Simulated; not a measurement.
Li: single-point calculation

- system: Li (I4₁/amd, 4 atoms in the cell)
- method: DFT, PBE, plane waves, PAW, no spin polarisation

The structure was made by a generator, so it may or may not be a known phase. Figures and captions count atoms from 1; the log counts them from 0 in places.

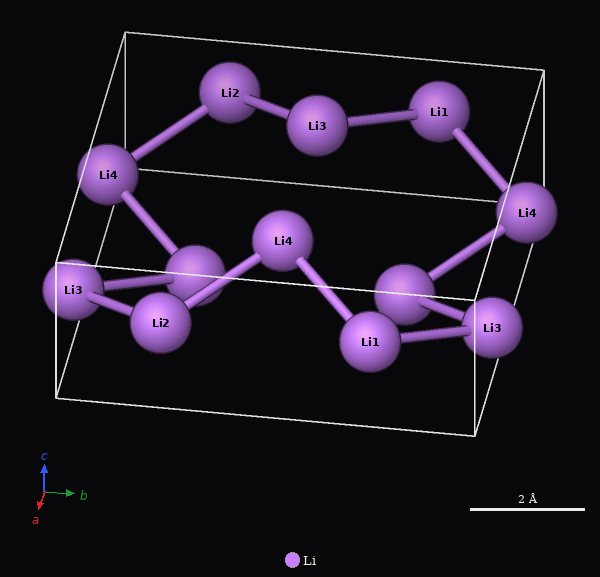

The structure as given in the input (ball-and-stick view of the cell 2 times as large as that of the calculation, set on its symmetry axes, seen at an oblique angle; atoms are numbered from 1 in the order of the input).

## Results in brief

- outcome: converged
- space group (tolerance 0.01 Å): I4₁/amd (141)
- electrons treated: 12
- free energy: −818.4649 eV
- Fermi energy: 0.982 eV
- gap on the k-point mesh: none (metallic)
- pressure: 0.00 GPa
- largest force (length of the vector): under 0.001 eV/Å
- hardware: 1 thread of Intel Xeon @ 2.50GHz (Skylake/Cascade Lake), 32 GiB of memory available, shared host
- wall time: 3.1 s
- peak memory: 0.4 GiB

Settings chosen away from the usual ones: kpoints.mp_grid.grid set to [9, 9, 9] (from [18, 18, 18]); basis.xc_grid set to 2. These settings are looser than, or depart from, a standard set-up, so the numbers are not reference values for this system.

## Input file
```yaml
crystal:
  lattice:
    - [-3.751642, 3.751642, 1.436838]
    - [3.751642, -3.751642, 1.436838]
    - [3.751642, 3.751642, -1.436838]
  atoms:
    - { symbol: Li, position: [0.375, 0.625, 0.75] }
    - { symbol: Li, position: [0.875, 0.625, 0.25] }
    - { symbol: Li, position: [0.375, 0.125, 0.75] }
    - { symbol: Li, position: [0.375, 0.625, 0.25] }
basis:
  ecutwfc: 420
  xc_grid: 2
kpoints:
  mp_grid: { grid: [9, 9, 9] }
hamiltonian:
  xc: pbe
scf:
  occupations: { method: gaussian, width: 0.1 }
output:
  forces: true
  eigenvalues: true
  stress: true
```

Command:
```bash
dft run input.yaml --threads 1 --pin off --max-ram 3072MiB --backend cpu --events-out ev --progress --plain --runs-dir out
```

## Log
```
Engine: dft, x86_64-unknown-linux-gnu
Pseudopotentials: kind: paw
Pseudopotential: Li, paw, valence charge 3, recommended cutoff 420 eV (normal), Li.paw
Functional definition: PBE
  parameter kappa = 0.804
  parameter beta = 0.06672455060314922
  exchange = pbe_x(kappa = kappa, mu = beta*pi^2/3)
  correlation = pbe_c(beta = beta)
Crystal: 4 atoms, lattice volume = 80.893 Å³
Basis set: ecut = 420 eV, 1549 PW (Γ), exchange–correlation on 80×80×80 points (8 copies of the dense FFT grid, shifted against one another)
Bands: 10, of which v1, the nominal top of the filled ones, is band 6 counted from 1 (5 counted from 0)
Symmetry: 16 space group operations
Space group: I41/amd (ITA 141), of the structure as read, at distance tolerance 4.3e-5 Å
k-points: 75 of 729
Non-local potential: Li, projectors of the file, l = 0: 3, l = 1: 2, l = 2: 1
PAW form: soft (Blöchl's): semilocal exchange-correlation on the pseudo side does not see the compensation charge
PAW one-centre angular grid: Li, 110 points (default); XC on 64 Gauss nodes
Initial density: superposition of atomic densities (neutral atoms: chi_scale 0, normalization atom), corrected by the library's trained network
Initial wavefunctions: pseudopotential atomic-orbital guess
Functional: x = pbe(κ = 0.804, μ = 0.2195149727645171), c = pbe(β = 0.06672455060314922)
SCF iter   1: F=—  HF=-818.465060 eV  |F-HF|=—  |Δ(HF+E_count)|=         —  Δρ=5.53e-4  dr2=3.98e-4  ethr=1.77e-3  ⟨swp⟩=4.1  Hψ=4139  notcnv=0
preconditioner: auto → none  [metal: Δε(μ)=0.061 eV  Ē_g=4.004 eV  σ=0.100 eV  W_gap=0.31  n_scr=8 (ndim 8)  ℏωp=8.3 eV  f_vac=0.000  D(μ)=1.48/eV (n_scr^D=8)  sad-step TF]
SCF iter   2: F=—  HF=-818.464849 eV  |F-HF|=—  |Δ(HF+E_count)|=   2.10e-4  Δρ=3.66e-4  dr2=1.95e-4  ethr=3.32e-6  ⟨swp⟩=1.2  Hψ=1365  notcnv=0
SCF iter   3: F=—  HF=-818.464857 eV  |F-HF|=—  |Δ(HF+E_count)|=   8.24e-6  Δρ=4.76e-5  dr2=2.08e-6  ethr=1.63e-6  ⟨swp⟩=2.0  Hψ=857  notcnv=0
SCF iter   4: F=—  HF=-818.464882 eV  |F-HF|=—  |Δ(HF+E_count)|=   2.45e-5  Δρ=7.59e-6  dr2=2.61e-8  ethr=1.74e-8  ⟨swp⟩=2.0  Hψ=1174  notcnv=0
iter 5 did not close the SCF: its close was put off for the readings that it lacked (scf_convergence_deferred on its scf_iter line)
SCF iter   5: F=-818.464882 eV  HF=-818.464882 eV  |F-HF|=4.74e-10  |Δ(HF+E_count)|=   5.42e-8  Δρ=1.11e-6  dr2=9.02e-10  ethr=2.18e-10  ⟨swp⟩=2.4  Hψ=1134  notcnv=0
SCF iter   6: F=-818.464882 eV  HF=-818.464882 eV  |F-HF|=6.59e-12  |Δ(HF+E_count)|=  2.21e-10  Δρ=1.01e-7  dr2=2.62e-12  ethr=7.52e-12  ⟨swp⟩=1.4  Hψ=2403  notcnv=0
SCF 1 converged in 6 iterations: F = -818.464882 eV  dr2 = 2.62e-12
  greatest PAW one-centre occupation: 1.000 electrons in one spin orbital (limit 2), on the Li atom at site 3 (counted from 0), in its partial waves of l = 0
```

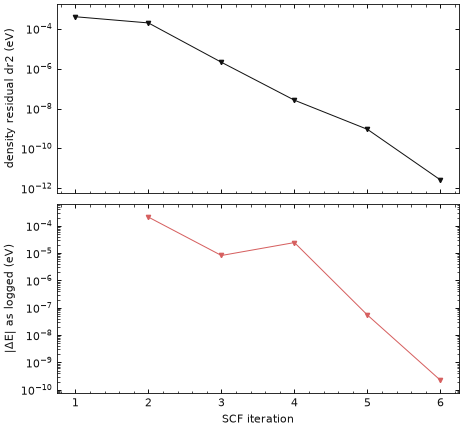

Convergence of the self-consistent field: density residual dr2 and size of the energy change against the SCF iteration. The residual falls at every step.

```
SCF converged after 6 iterations
Free energy (F): -818.464882 eV
Harris-Foulkes:  -818.464882 eV  (|F-HF|=6.59e-12)
Internal energy: -818.457463 eV  (E = F + TS)
E sigma→0 (E₀):  -818.461172 eV
Entropy (-TS):   -0.007419 eV (-1.855 meV/atom)
Fermi energy:    0.982415 eV
--- Per-component energies (eV) ---
  E_band       = -366.577430
  E_kinetic    = 84.840169
  E_local      = -532.438190  (includes V_loc(G=0)·N_el)
  E_nonlocal   = -132.975665
  E_hartree    = 158.233634
  E_xc         = -40.302831
  E_vxc        = -51.881451  (∫ρ·V_xc dr)
  E_paw        = -84.056436  (= ΣΔE_a)
  E_vpaw       = -50.589605  (= ΣTr[D̂ρ^β])
  E_aug_tail   = 0.000022  (compensation charges beyond the density's cutoff)
  E_ewald      = -271.758166
  E_smearing   = -0.007419  (= −TS)
  E_closure    = 0.000000  (closes the sum)
  Σ components = -818.464882   (vs F -818.464882, Δ=0.00e0)
--- Forces (eV/Å), atoms counted from 1 ---
  atom   1  Li     0.00000000     0.00000000     0.00000000
  atom   2  Li     0.00000000     0.00000000    -0.00000000
  atom   3  Li     0.00000000     0.00000000     0.00000000
  atom   4  Li     0.00000000     0.00000000    -0.00000000
  max |Σ_I F_I| component: 2.33e-29 eV/Å
--- Stress (GPa, compression-positive) ---
        0.027411       0.000000       0.000000
        0.000000       0.027411       0.000000
        0.000000       0.000000      -0.052290
  P = ⅓ Tr σ = 0.0008 GPa (0.008 kbar)
--- Band table (eV; the first three rows and the last of 75) ---
  k-point 0: bands = ["-45.6630", "-45.6418", "-45.6418", "-45.6222", "-2.5252", "0.4826", "0.4998", "3.2963", "3.2963", "4.6765"]
  k-point 1: bands = ["-45.6624", "-45.6424", "-45.6412", "-45.6228", "-2.4763", "0.2490", "0.5553", "3.3245", "3.6489", "4.2672"]
  k-point 2: bands = ["-45.6605", "-45.6442", "-45.6395", "-45.6245", "-2.3298", "-0.2644", "0.7465", "3.4084", "3.5055", "4.4336"]
  k-point 74: bands = ["-45.6458", "-45.6423", "-45.6421", "-45.6387", "-0.9377", "-0.4923", "-0.4877", "-0.0310", "6.7342", "7.0388"]
```
